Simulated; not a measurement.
CH2BLiZn

Input file:

```
crystal:
  periodic: [false, false, false]
  atoms:
    - {symbol: C, position_ang: [-1.026060, -2.228426, -1.603628]}
    - {symbol: B, position_ang: [-0.674381, -1.003273, -1.171496]}
    - {symbol: Li, position_ang: [0.774860, -2.887203, -1.514748]}
    - {symbol: Zn, position_ang: [-2.325481, -3.424961, -2.179918]}
    - {symbol: H, position_ang: [-3.389537, -4.429215, -2.659419]}
    - {symbol: H, position_ang: [-0.301532, 0.050005, -0.788594]}
basis:
  gaussian:
    orbitals: def2-TZVPD
hamiltonian:
  xc: {name: PBE0}
magnetization:
  spin_polarized: false
  initial_magnetization: 0
output: {forces: true, orbitals: {seedname: orbitals}}
```

Command:

```sh
dft run input.yaml --threads 2 --pin off --max-ram 4350MiB --events-out events.jsonl --progress --plain --runs-dir runs
```

Geometry: PBE0-D4/def2-TZVP.

The calculation used isolated molecule in a Gaussian basis; Kohn-Sham density functional theory, functional PBE0.

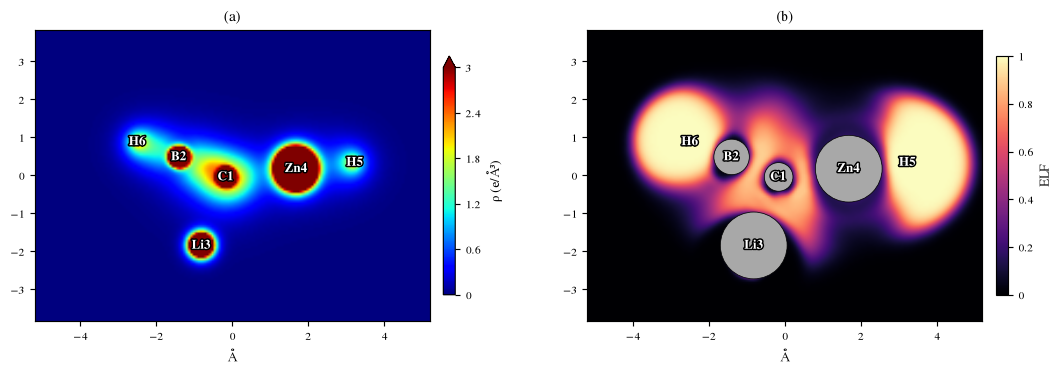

Figure 1. (a) total electron density; (b) ELF on the molecular plane. Grey discs cover the atomic cores in the ELF map.

**Describe what can be read from this map.**

- Atoms in the plane: C, B, Li, Zn and H.
- C–B (1.35 Å): the density is about 2 e/Å³ at the midpoint; the ELF peaks at about 0.90 between the atoms: a covalent bond.
- C–Zn (1.86 Å): ρ is about 0.85 e/Å³ halfway; the ELF peaks at about 0.85 in the valence shell of C, 0.7 Å from its nucleus, and is about 0.35 at the midpoint.
- C–Li (1.92 Å): ρ is about 0.44 e/Å³ halfway; the ELF peaks at about 0.80 in the valence shell of C, 0.7 Å from its nucleus, and is about 0.70 at the midpoint.
- Li–B (2.40 Å): ρ at the midpoint is about 0.36 e/Å³; the ELF peaks at about 0.85 in the valence shell of B, 0.9 Å from its nucleus, and is about 0.80 at the midpoint.
- B–H (1.18 Å): ρ is about 1.3 e/Å³ halfway; the ELF climbs to about 1 towards the hydrogen, as it does in any bond to H (an ordinary covalent bond to hydrogen).

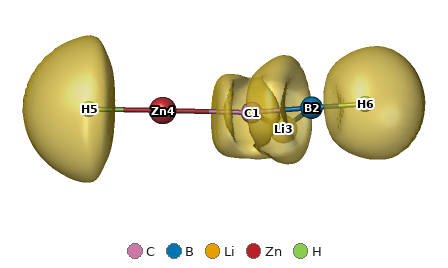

Figure 2. Isosurface of the electron localisation function at 0.75 (yellow), seen from one side. Only the valence region is drawn (cores and ρ < 0.01 e/Å³ removed).

**Describe the localisation domains.**

The ELF exceeds this value in two regions around hydrogen nuclei and one region on C in which the atom's valence shell and bonds are merged.

Cost: the run behind this (6 atoms in its input) took 4.2 s on 2 threads of Arm Neoverse V1. The host was shared with other jobs. The program was a development build.
